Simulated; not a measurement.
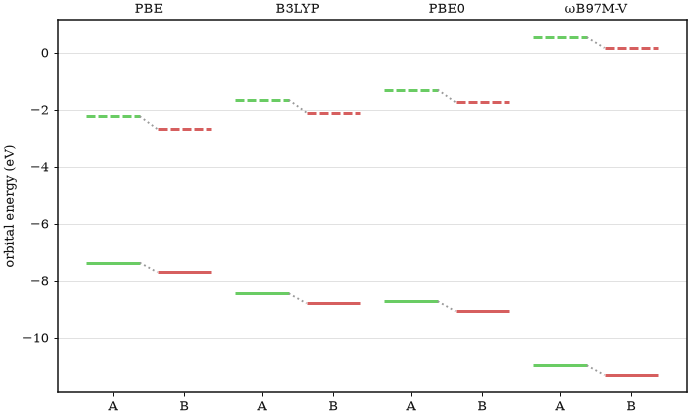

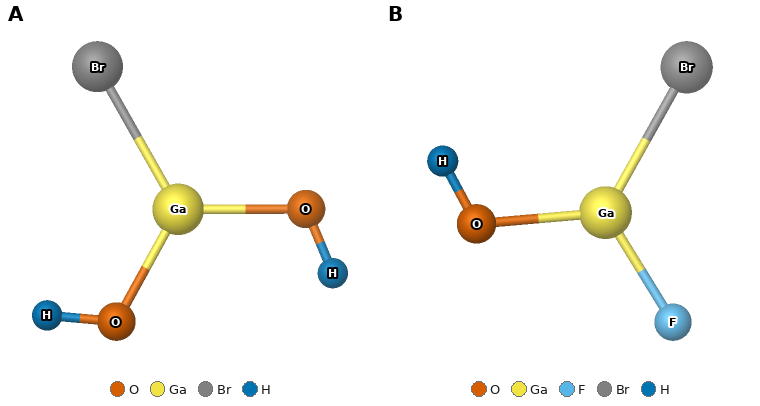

One change: A, GaH₂O₂Br (SMILES [OH][Ga]([OH])[Br]), becomes B, GaHOBrF (SMILES [OH][Ga]([F])[Br]). OH on Ga is replaced by F. HOMO (solid) and LUMO (dashed) computed in def2-TZVPP at PBE0-D4/def2-TZVP geometries, both minima by their frequencies, gas phase. Empty levels above zero depend strongly on the basis.

### What does the change do to HOMO and LUMO?

PBE: the HOMO falls by 0.34 eV, the LUMO falls by 0.45 eV, and the separation goes from 5.14 to 5.02 eV. B3LYP: the HOMO falls by 0.35 eV, the LUMO falls by 0.45 eV, and the separation goes from 6.79 to 6.69 eV. PBE0: the HOMO falls by 0.35 eV, the LUMO falls by 0.44 eV, and the separation goes from 7.43 to 7.34 eV. ωB97M-V: the HOMO falls by 0.34 eV, the LUMO falls by 0.38 eV, and the separation goes from 11.51 to 11.48 eV.

### Do the functionals agree on the effect?

They agree on the direction for both levels; the HOMO shift lies between −0.35 and −0.34 eV and the LUMO shift between −0.45 and −0.38 eV, while the separations themselves differ by up to 6.5 eV between functionals.
